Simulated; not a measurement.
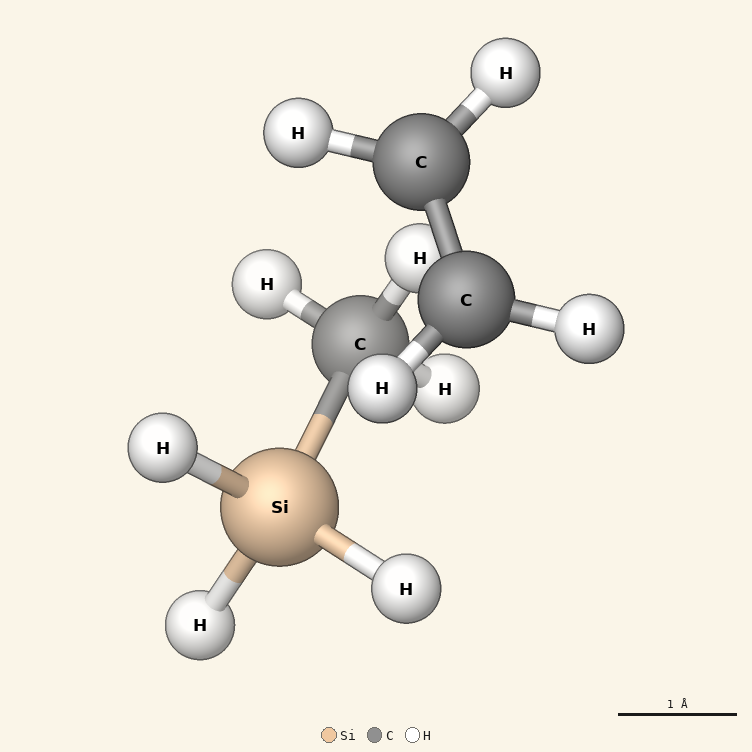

The computed structure is the end point of a PBE0-D4/def2-TZVP optimisation. No frequency run is at hand to confirm it as a minimum.

Give the formula.

Answer. C₃H₁₀Si, 14 atoms: 3 carbon, 10 hydrogen and 1 silicon. Judged by distances it falls into 2 fragments: CH6Si, C2H4.

Give the symmetry (Schoenflies symbol).

Answer. C1.

Count the bonded pairs by element.

Answer. 7 C–H, 3 Si–H, 1 C–Si, 1 C–C. Sticks follow a distance rule.

Run time: the PBE0-D4/def2-TZVP run behind this (14 atoms in its input) took 2.2 min on 4 threads (processor not recorded). The program was a development build.
